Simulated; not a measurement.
# Zone-centre vibrations of KCl

KCl (space group P6₃/mmc, No. 194), with a = 4.189 Å and c = 7.391 Å. The modes were computed with LDA by linear response, at the computed lattice constants. Each line is drawn with a width of 4 cm⁻¹, chosen for the plot; the lines are those of transverse modes, and the longitudinal ones of polar modes lie higher.

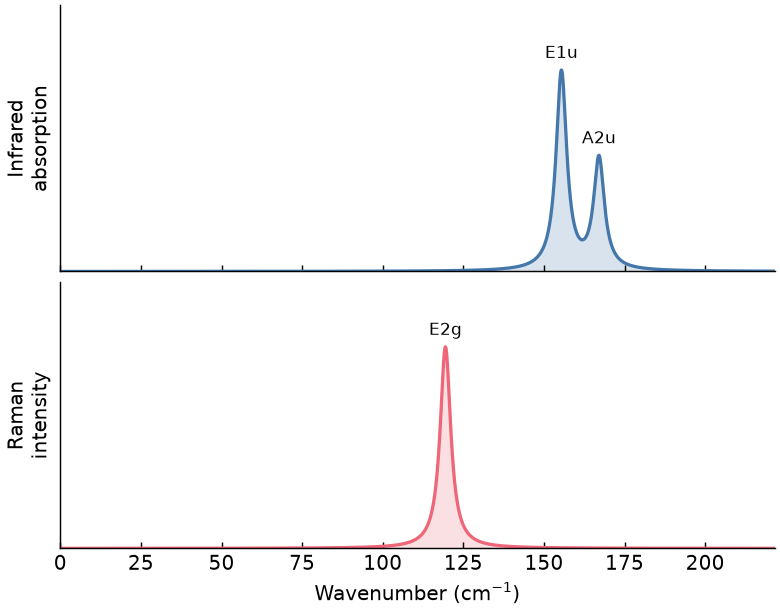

Of the 12 modes at the zone centre three are acoustic. The other 9 lie at six frequencies. The strongest infrared line is the E1u one at 155.4 cm⁻¹. Only the E2g mode at 119.5 cm⁻¹ shows in the Raman spectrum. The crystal has a centre of inversion, so no mode shows in both spectra. The modes at 102, 163 and 180 cm⁻¹ have next to no strength in either spectrum.

| frequency (cm⁻¹) | modes | infrared (strongest = 100) | Raman (strongest = 100) |
| --- | --- | --- | --- |
| 101.6 | 2 | 0 | 0 |
| 119.5 | 2 | 0 | 100 |
| 155.4 | 2 | 100 | 0 |
| 163.4 | 1 | 0 | 0 |
| 167.1 | 1 | 56 | 0 |
| 179.9 | 1 | 0 | 0 |

This is a hypothetical crystal: its structure was drawn up for calculations, not measured.

Measured cost: 1.9 min on 4 threads of Arm Neoverse V1, shared host (DFPT phonons and Raman tensors, LDA, KCl, 4 atoms, k-mesh 6×6×4, cutoff 420 eV).
